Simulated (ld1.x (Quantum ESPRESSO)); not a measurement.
**Pseudopotential generation for Tb: PAW, PBE**

Do these settings give a usable potential? It is generated, then checked for transferability, scattering, ghosts and hardness.

Method: ld1.x (Quantum ESPRESSO) 7.5, PBE, scalar-relativistic.

## Step 1: The atom and the settings

Typed settings, in words:

```json
{"element": "terbium (Tb, Z = 65)", "type": "PAW", "frozen core": "[Kr] 4d10", "valence charge": "19", "reference configuration": "4f9 5s2 5p6 5d0 6s2 6p0", "partial waves": "5s (bound): rcut 1.80, rcutus 2.05 bohr; 6s (bound): rcut 1.80, rcutus 2.05 bohr; 5p (bound): rcut 2.10, rcutus 2.25 bohr; 6p (bound, empty): rcut 2.10, rcutus 2.25 bohr; 5d (bound, empty): rcut 3.10, rcutus 4.05 bohr; 5d channel at 1.15 Ry: rcut 3.10, rcutus 4.05 bohr; 4f (bound): rcut 1.10, rcutus 1.45 bohr; 4f channel at 1.95 Ry: rcut 1.10, rcutus 1.45 bohr", "local potential": "all-electron potential smoothed inside 1.60 bohr (lloc = -1)", "core correction": "Bessel-smoothed model core, default radius (core density twice the valence density)", "augmentation charge": "BESSEL, radius 1.20 bohr"}
```

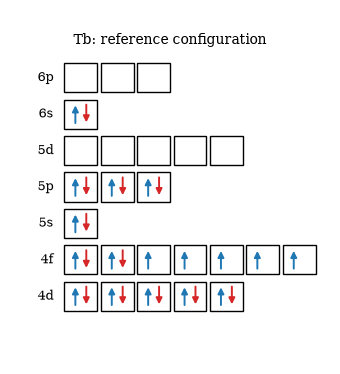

The outer shells as boxes. The arrows follow Hund's rule for the drawing; the calculation itself is spin-unpolarised.

An earlier all-electron run gives the scale for the radii.

All-electron outer shells of the reference configuration (PBE, scalar-relativistic, ld1.x):

| shell | level (eV) | outermost node (bohr) | outermost maximum (bohr) |
| --- | --- | --- | --- |
| 4p | -280.37 | 0.28 | 0.53 |
| 4d | -146.92 | 0.26 | 0.55 |
| 5s | -47.48 | 0.64 | 1.18 |
| 5p | -24.83 | 0.69 | 1.35 |
| 6s | -3.70 | 1.60 | 3.54 |
| 4f | -3.03 | – | 0.56 |
| 5d | -1.30 | 0.78 | 2.12 |
| 6p | -1.17 | 1.96 | 4.83 |

## Step 2: Generating the potential

Input file Tb.in:

```
 &input
   title='Tb', zed=65., rel=1, dft='PBE', iswitch=3,
   config='[Xe] 4f9 5d0 6s2 6p0',
   nld=4, rlderiv=4.40, eminld=-5.0, emaxld=5.0, deld=0.02
 /
 &inputp
   pseudotype=3, lpaw=.true., tm=.true., lloc=-1, rcloc=1.60,
   nlcc=.true., new_core_ps=.true.,
   which_augfun='BESSEL', rmatch_augfun=1.20,
   file_pseudopw='Tb.UPF', file_wfcaegen='ae.wfc', file_wfcncgen='nc.wfc', file_beta='beta', file_chi='chi', file_wfcusgen='us.wfc'
 /
8
5S  1  0   2.00   0.00  1.80  2.05  0.0
6S  2  0   2.00   0.00  1.80  2.05  0.0
5P  2  1   6.00   0.00  2.10  2.25  0.0
6P  3  1   0.00   0.00  2.10  2.25  0.0
5D  3  2   0.00   0.00  3.10  4.05  0.0
5D  3  2   0.00   1.15  3.10  4.05  0.0
4F  4  3   9.00   0.00  1.10  1.45  0.0
4F  4  3   0.00   1.95  1.10  1.45  0.0
 &test
   configts(1)='4f9 5s2 5p6 5d0 6s2 6p0'
 /
```

Run with:

```console
$ ld1.x < Tb.in > Tb.out
```

Output in Tb.out (without the banner and most projector matrices):

```text
     Program LD1 v.7.5
     --------------------------- All-electron run ----------------------------

     Tb
     scalar relativistic calculation

     atomic number is 65.00
     dft =PBE   lsd =0 sic =0 latt =0  beta=0.20 tr2=1.0E-14
     Exchange-correlation= PBE
                           (   1   4   3   4   0   0   0)
     mesh =1263 r(mesh) =  99.54529 a.u. xmin = -7.00 dx = 0.01250
     1 Ry =  13.60569312 eV, c = 137.03599908

     n l     nl                  e(Ry)          e(Ha)          e(eV)
     1 0     1S 1( 2.00)     -3811.8057     -1905.9029    -51862.2592
     2 0     2S 1( 2.00)      -631.8709      -315.9354     -8597.0414
     2 1     2P 1( 6.00)      -561.4285      -280.7143     -7638.6239
     3 0     3S 1( 2.00)      -140.1452       -70.0726     -1906.7726
     3 1     3P 1( 6.00)      -118.4253       -59.2126     -1611.2582
     4 0     4S 1( 2.00)       -27.7556       -13.8778      -377.6348
     4 1     4P 1( 6.00)       -20.6065       -10.3033      -280.3658
     3 2     3D 1(10.00)       -90.1443       -45.0722     -1226.4764
     5 0     5S 1( 2.00)        -3.4900        -1.7450       -47.4834
     5 1     5P 1( 6.00)        -1.8249        -0.9125       -24.8292
     4 2     4D 1(10.00)       -10.7983        -5.3992      -146.9188
     4 3     4F 1( 9.00)        -0.2226        -0.1113        -3.0293
     5 2     5D 1( 0.00)        -0.0956        -0.0478        -1.3001
     6 0     6S 1( 2.00)        -0.2723        -0.1361        -3.7045
     6 1     6P 1( 0.00)        -0.0861        -0.0431        -1.1719

     final scf error:  9.3E-15 reached in  29 iterations

     Etot =  -23417.890058 Ry,  -11708.945029 Ha, -318616.625721 eV

     Ekin =   25206.987023 Ry,   12603.493512 Ha,  342958.529995 eV
     Encl =  -57232.422066 Ry,  -28616.211033 Ha, -778686.771319 eV
     Eh   =    9119.289929 Ry,    4559.644965 Ha,  124074.260275 eV
     Exc  =    -511.744945 Ry,    -255.872472 Ha,   -6962.644673 eV

     normalization and overlap integrals

     s(1S/1S) =  1.000000  <r> =   0.0215  <r2> =    0.0006  r(max) =   0.0136
     s(2S/2S) =  1.000000  <r> =   0.0915  <r2> =    0.0099  r(max) =   0.0772
     s(2P/2P) =  1.000000  <r> =   0.0809  <r2> =    0.0080  r(max) =   0.0632
     s(3S/3S) =  1.000000  <r> =   0.2393  <r2> =    0.0655  r(max) =   0.2205
     s(3P/3P) =  1.000000  <r> =   0.2381  <r2> =    0.0657  r(max) =   0.2150
     s(4S/4S) =  1.000000  <r> =   0.5414  <r2> =    0.3309  r(max) =   0.5031
     s(4P/4P) =  1.000000  <r> =   0.5736  <r2> =    0.3743  r(max) =   0.5289
     s(3D/3D) =  1.000000  <r> =   0.2165  <r2> =    0.0551  r(max) =   0.1761
     s(5S/5S) =  1.000000  <r> =   1.3267  <r2> =    1.9829  r(max) =   1.1772
     s(5P/5P) =  1.000000  <r> =   1.5733  <r2> =    2.8232  r(max) =   1.3507
     s(4D/4D) =  1.000000  <r> =   0.6238  <r2> =    0.4517  r(max) =   0.5491
     s(4F/4F) =  1.000000  <r> =   0.9101  <r2> =    1.1651  r(max) =   0.5561
     s(5D/5D) =  1.000000  <r> =   3.4626  <r2> =   15.4701  r(max) =   2.1183
     s(6S/6S) =  1.000000  <r> =   4.1636  <r2> =   19.7612  r(max) =   3.5364
     s(6P/6P) =  1.000000  <r> =   5.9742  <r2> =   41.2636  r(max) =   4.8337

     ------------------------ End of All-electron run ------------------------

     --------------------- Generating PAW atomic setup --------------------

      Generating local potential from pseudized AE potential:
      Matching radius rcloc =   1.6000

      Local pseudo, rcloc= 1.609 Estimated cut-off energy=     9.66 Ry

      Computing core charge for nlcc:

       r > 0.79 : true rho core
      Core charge pseudized with two Bessel functions
      Integrated core pseudo-charge :  26.69
      Wfc-us  5S rcutus= 2.066  Estimated cut-off energy=    12.79 Ry
      Wfc-us  6S rcutus= 2.066  Estimated cut-off energy=    25.52 Ry
      Wfc-us  5P rcutus= 2.227  Estimated cut-off energy=    16.85 Ry
      Wfc-us  6P rcutus= 2.227  Estimated cut-off energy=    29.48 Ry
      Wfc-us  5D rcutus= 4.058  Estimated cut-off energy=     6.97 Ry
      Wfc-us  5D rcutus= 4.058  Estimated cut-off energy=     6.78 Ry
      Wfc-us  4F rcutus= 1.456  Estimated cut-off energy=    75.02 Ry
      Wfc-us  4F rcutus= 1.456  Estimated cut-off energy=   127.70 Ry

     Required augmentation: BESSEL   radius:    1.200000
     Suggested rho cutoff for augmentation: 106.12 Ry

     Estimated PAW energy = -728.466352 Ryd

     The PAW screened D coefficients
     9.95274     4.10660     0.00000     0.00000     0.00000     0.00000
     0.00000     0.00000
     4.10660     1.62418     0.00000     0.00000     0.00000     0.00000
     0.00000     0.00000
     0.00000     0.00000     1.72733     0.66310     0.00000     0.00000
     0.00000     0.00000
     0.00000     0.00000     0.66310     0.20089     0.00000     0.00000
     0.00000     0.00000
     0.00000     0.00000     0.00000     0.00000    -0.07547     0.03444
     0.00000     0.00000
     0.00000     0.00000     0.00000     0.00000     0.03444     0.18346
     0.00000     0.00000
     0.00000     0.00000     0.00000     0.00000     0.00000     0.00000
    -2.07355    -2.35966
     0.00000     0.00000     0.00000     0.00000     0.00000     0.00000
    -2.35966    -8.39754

     The PAW descreened D coefficients (US)
    -0.87459    -0.76542     0.00000     0.00000     0.00000     0.00000
     0.00000     0.00000
    -0.76542    -0.48325     0.00000     0.00000     0.00000     0.00000
     0.00000     0.00000
     0.00000     0.00000     0.60685    -0.48078     0.00000     0.00000
     0.00000     0.00000
     0.00000     0.00000    -0.48078    -0.29423     0.00000     0.00000
     0.00000     0.00000
     0.00000     0.00000     0.00000     0.00000     6.83951     5.39086
     0.00000     0.00000
     0.00000     0.00000     0.00000     0.00000     5.39086     2.65434
     0.00000     0.00000
     0.00000     0.00000     0.00000     0.00000     0.00000     0.00000
     6.20094    -0.45155
     0.00000     0.00000     0.00000     0.00000     0.00000     0.00000
    -0.45155   -11.49979

     ------------------- End of pseudopotential generation -------------------

     [... the all-electron block is printed once more ...]


     Computing logarithmic derivative in   4.40122
     Computing logarithmic derivative in   4.40122
     Computing the partial wave expansion
     R is outside the sphere for l=    0 j= 0.00
     R is outside the sphere for l=    0 j= 0.00
     R is outside the sphere for l=    1 j= 0.00
     R is outside the sphere for l=    1 j= 0.00
     R is outside the sphere for l=    2 j= 0.00
     R is outside the sphere for l=    2 j= 0.00
     R is outside the sphere for l=    3 j= 0.00
     R is outside the sphere for l=    3 j= 0.00

     ---------------------- Testing the pseudopotential ----------------------

     Tb
     scalar relativistic calculation

     atomic number is 65.00   valence charge is 19.00
     dft = SLA  PW   PBX  PBC   lsd =0 sic =0 latt =0  beta=0.20 tr2=1.0E-14
     mesh =1263 r(mesh) =  99.54529 xmin = -7.00 dx = 0.01250

     n l     nl             e AE (Ry)        e PS (Ry)    De AE-PS (Ry)
     4 3     4F   1( 9.00)       -0.22265       -0.22279        0.00014
     1 0     5S   1( 2.00)       -3.48997       -3.49004        0.00008
     2 1     5P   1( 6.00)       -1.82491       -1.82499        0.00008
     3 2     5D   1( 0.00)       -0.09556       -0.09564        0.00008
     2 0     6S   1( 2.00)       -0.27228       -0.27231        0.00003
     3 1     6P   1( 0.00)       -0.08613       -0.08616        0.00003

     eps = 2.7E-15  iter = 10

     Etot =  -23417.890058 Ry,  -11708.945029 Ha, -318616.625721 eV
     Etotps =  -728.466361 Ry,    -364.233181 Ha,   -9911.289760 eV

     Ekin =     492.768767 Ry,     246.384383 Ha,    6704.460620 eV
     Encl =    -953.922136 Ry,    -476.961068 Ha,  -12978.771848 eV
     Ehrt =     244.431643 Ry,     122.215821 Ha,    3325.661921 eV
     Ecxc =    -511.744634 Ry,    -255.872317 Ha,   -6962.640453 eV
     (Ecc =    -101.687881 Ry,     -50.843940 Ha,   -1383.534101 eV)

     ---------------------- End of pseudopotential test ----------------------
```

Wall time 2.8 s (1 thread of Neoverse-V2, shared host). This counts the later configuration tests of the new file too.

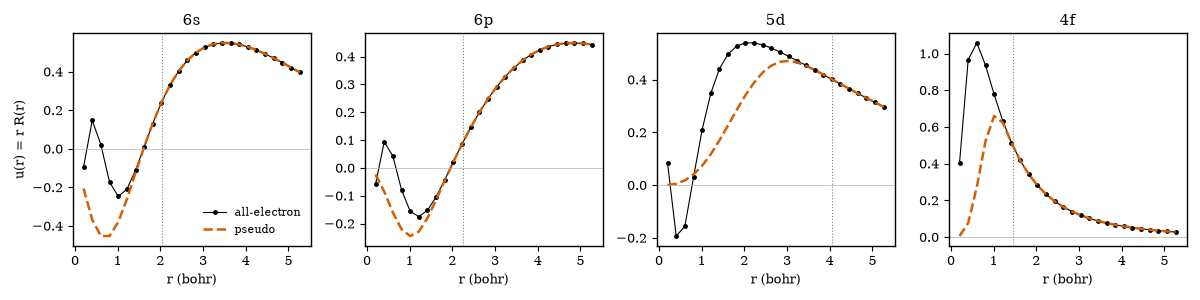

Bound waves of the atom and their pseudo partners (6s, 6p, 5d, 4f), with the matching radii dotted. The curves join 26 sampled radii, too few to resolve the innermost nodes.

[end of part 1 of 2]
